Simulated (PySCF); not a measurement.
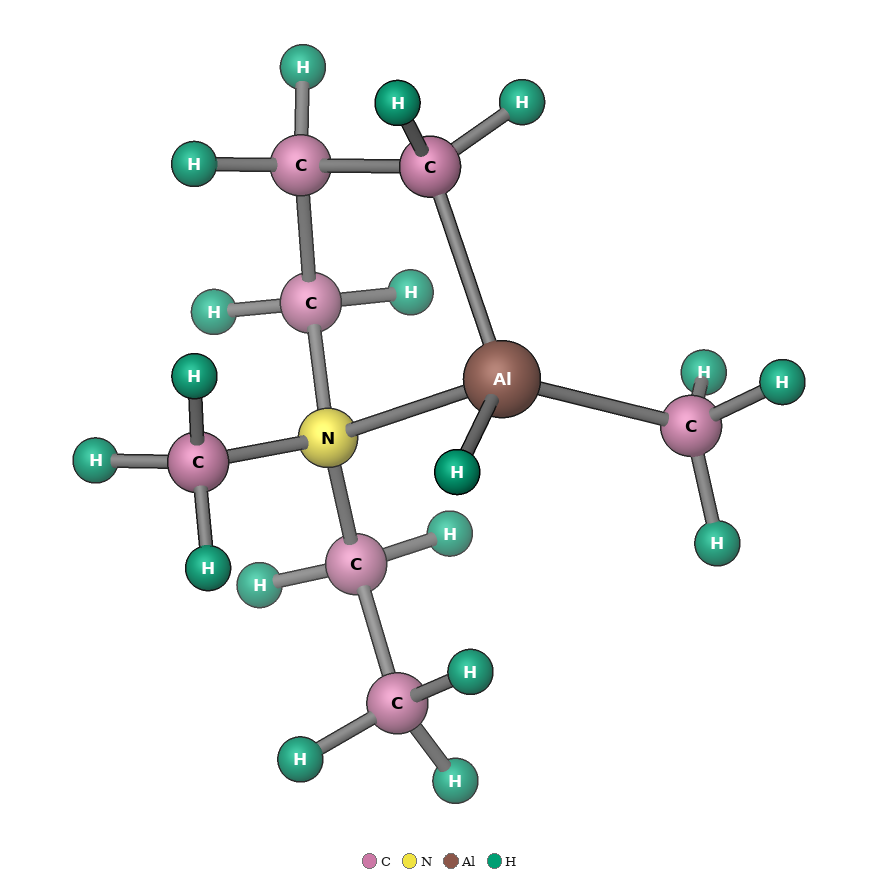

Distant atoms are faded towards the background colour. The geometry was computed by an optimisation with GFN2-xTB. No frequency run is at hand to confirm it as a minimum.

### List the symmetry elements and name the point group.

It has no symmetry element but the identity, so the point group is C1. The group has 1 operation. The geometry is chiral, and symmetry allows a dipole moment.

The PBE0/pcSseg-1 NMR shielding run behind this (27 atoms in its input) took 68 s of wall time on one thread (processor not recorded).
